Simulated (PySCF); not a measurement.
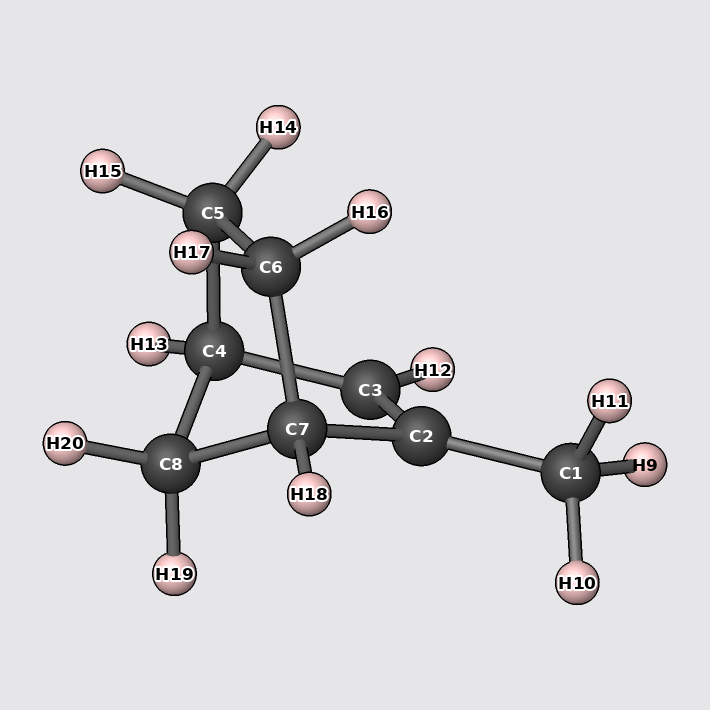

The questions are on ESP-fitted charges. The geometry was computed by an optimisation with PBE0-D3(BJ)/def2-SVP. No frequency run is at hand to confirm it as a minimum. Properties computed with PBE0/pcSseg-1, gas phase (PySCF 2.14.0).

List the ESP-fitted charges.

```
atom  value (e)
  C1      −0.60
  C2       0.29
  C3      −0.46
  C4       0.22
  C5      −0.19
  C6      −0.15
  C7       0.06
  C8      −0.41
  H9       0.17
 H10       0.15
 H11       0.16
 H12       0.18
 H13       0.02
 H14       0.08
 H15       0.06
 H16       0.06
 H17       0.07
 H18       0.05
 H19       0.10
 H20       0.14
```

The PBE0/pcSseg-1 NMR shielding run behind this (20 atoms in its input) needed 43 s of wall time on one thread (processor not recorded).
